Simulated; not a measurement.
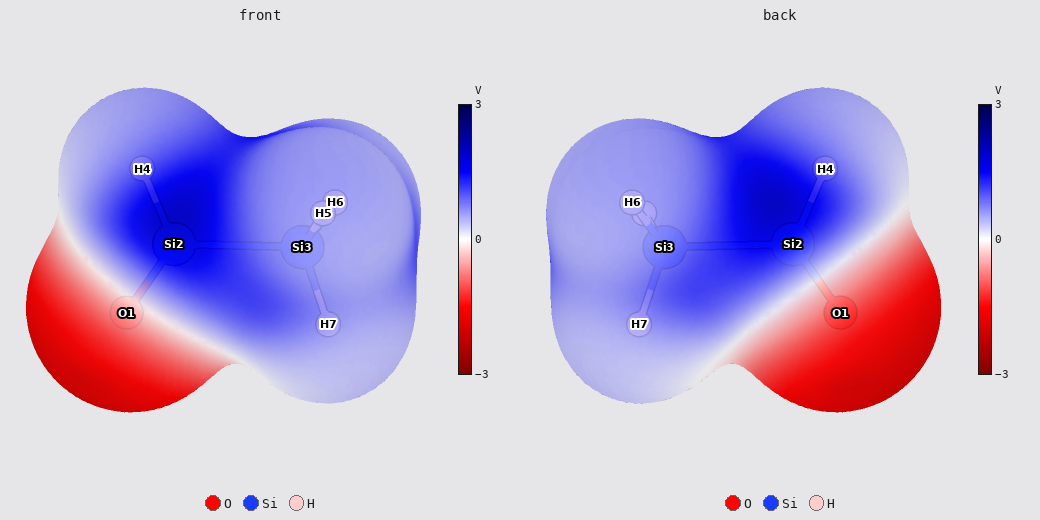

The picture shows: H$_{4}$OSi$_{2}$. The molecular electrostatic potential painted on the density surface at 0.001 e/bohr³, seen from the front and from behind; red is negative and blue positive.

Geometry: PBE0-D3(BJ)/def2-SVP.

The calculation used isolated molecule in a Gaussian basis; Kohn-Sham density functional theory, functional PBE0.

Input

```
crystal:
  periodic: [false, false, false]
  atoms:
    - {symbol: O, position_ang: [-1.037152, -0.559706, 3.480683]}
    - {symbol: Si, position_ang: [0.001631, 0.452379, 2.969359]}
    - {symbol: Si, position_ang: [0.183376, 1.114638, 0.718235]}
    - {symbol: H, position_ang: [0.997604, 1.108122, 3.882412]}
    - {symbol: H, position_ang: [1.559777, 0.785724, 0.235235]}
    - {symbol: H, position_ang: [-0.010716, 2.595274, 0.640994]}
    - {symbol: H, position_ang: [-0.845719, 0.402713, -0.089446]}
basis:
  gaussian:
    orbitals: def2-TZVPD
hamiltonian:
  xc: pbe0
output: {forces: true, orbitals: {seedname: orbitals}}
```

Command:

```sh
dft run input.yaml --threads 1 --pin off --max-ram 2610MiB --events-out events.jsonl --progress --plain --runs-dir runs
```

Question: Where is the surface potential most negative and most positive?

Answer: The most negative region (about −2.0 V) lies over O1, the most positive (about +1.9 V) over Si2. O1 is a likely acceptor of a hydrogen bond.

Run time: the run behind this (7 atoms in its input) took 5.7 s on one thread of Arm Neoverse V1. The host was shared, and the program was a development build.
